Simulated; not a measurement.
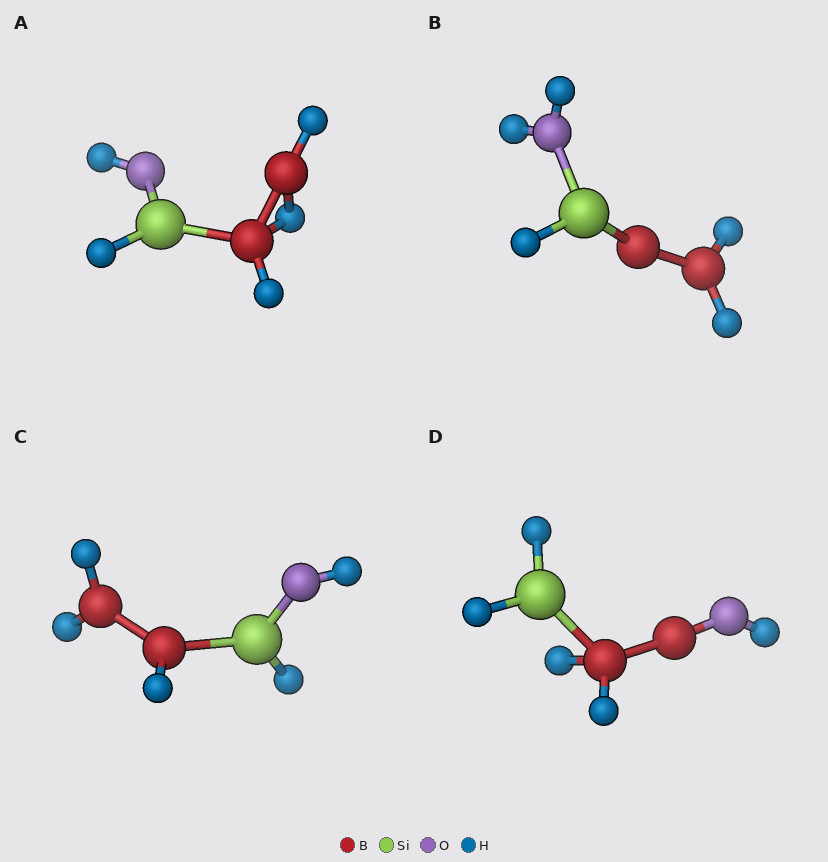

4 stationary structures of one formula. Charge +1, singlet. Geometries: PBE0-D4/def2-TZVP. Electronic energies: RHF-CCSD(T) (frozen core)/def2-TZVPP, without zero-point energy. No frequency run is at hand to confirm each as a minimum. Each is one conformer, not always the lowest.

**Which structure is the most stable?**

D is lowest; A lies 15.7 kcal/mol above it, C lies 22.6 kcal/mol above it, B lies 69.4 kcal/mol above it.

Timing: 4 timed runs behind this (CCSD(T)/def2-TZVPP; inputs of 9 atoms) needed 67 to 77 s of wall time each, on 2 threads of Arm Neoverse V1. The hosts were shared, so the times are rough. The program was a development build.
